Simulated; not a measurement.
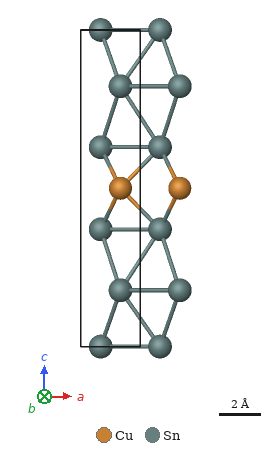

This is the input geometry for a relaxation of crystalline CuSn₅ (a generated structure, set up in P-6m2). Style: ball-and-stick. Shown: the cell of the calculation, repeated 2 × 1 × 1 with one cell outlined, along the b axis.

The calculation used an electronic-structure code, DFT PBE, scalar-relativistic, plane waves, PAW.

The input:
```yaml
crystal:
  lattice:
    - [3.354025071, 0.0, 0.0]
    - [-1.6770125355, 2.9046709164, 0.0]
    - [0.0, 0.0, 15.5049500483]
  atoms:
    - { symbol: Cu, position: [0.6666666667, 0.3333333333, 0.5] }
    - { symbol: Sn, position: [0.3333333333, 0.6666666667, 0.6297193186] }
    - { symbol: Sn, position: [0.3333333333, 0.6666666667, 0.0] }
    - { symbol: Sn, position: [0.3333333333, 0.6666666667, 0.3702806814] }
    - { symbol: Sn, position: [0.6666666667, 0.3333333333, 0.8222459089] }
    - { symbol: Sn, position: [0.6666666667, 0.3333333333, 0.1777540911] }
basis:
  ecutwfc: 420
kpoints:
  mp_grid: { grid: [12, 12, 4] }
hamiltonian:
  xc: pbe
scf:
  occupations: { method: gaussian, width: 0.1 }
output:
  forces: true
  stress: true
  eigenvalues: true
relax:
  adjacent_minimum: "off"
  f_tol: 0.01
  max_steps: 80
  cell: { stress_tol: 0.05 }
```

Run as
```bash
dft run input.yaml --threads 1 --pin off --max-ram 2560MiB --backend cpu --events-out ev --progress --plain --runs-dir out
```

**What does the optimiser find from here?**

The energy falls by 6.1 meV per atom in 8 accepted moves (13 points after the start). Largest force component: 0.2 eV/Å at the start, 0.00062 eV/Å at the end. The pressure goes from 0.40 to 0.00 GPa. The line search rejected the trial steps at points 5, 7, 9, 11 of the run, counted from 0. The SCF was repeated once at an unchanged geometry on a basis and grid sized afresh for the cell, which shifted the energy by 0.1 meV per atom at most. The largest moves relative to the cell, 0.10 Å, are those of Sn5 and Sn6. Sn6 goes along +c. Cu stays in place. Cell: a = b 3.354 → 3.470 Å (+3.5 %), c 15.505 → 14.594 Å (−5.9 %). Volume +0.7 %. Some distances before and after: Sn2–Sn5 3.558 → 3.371 Å, Sn2–Sn2 3.354 → 3.470 Å, Cu1–Sn2 2.792 → 2.752 Å, Sn3–Sn5 3.368 → 3.361 Å. Bond angles that change, for instance: Sn2–Cu1–Sn4 92.2° → 86.6°, Sn2–Cu1–Sn2 73.8° → 78.2°, Cu1–Sn4–Cu1 73.8° → 78.2°. The space group stays P-6m2 (No. 187). The run took 13 min on 1 thread of Arm Neoverse V2 (shared host), peak memory 0.61 GiB.

Final geometry:

```xyz
6
Lattice="3.4697 0.0000 0.0000 -1.7349 3.0049 0.0000 0.0000 0.0000 14.5941" Properties=species:S:1:pos:R:3 pbc="T T T"
Cu    1.7349    1.0016    7.2971
Sn    0.0000    2.0033    9.1843
Sn    0.0000    2.0033    0.0000
Sn    0.0000    2.0033    5.4098
Sn    1.7349    1.0016   11.8959
Sn    1.7349    1.0016    2.6982
```

The end point in the same view:

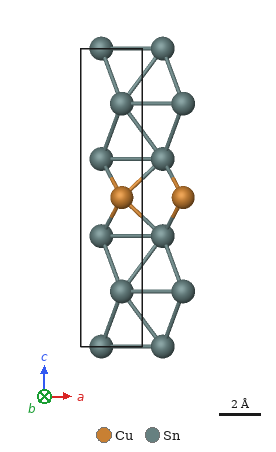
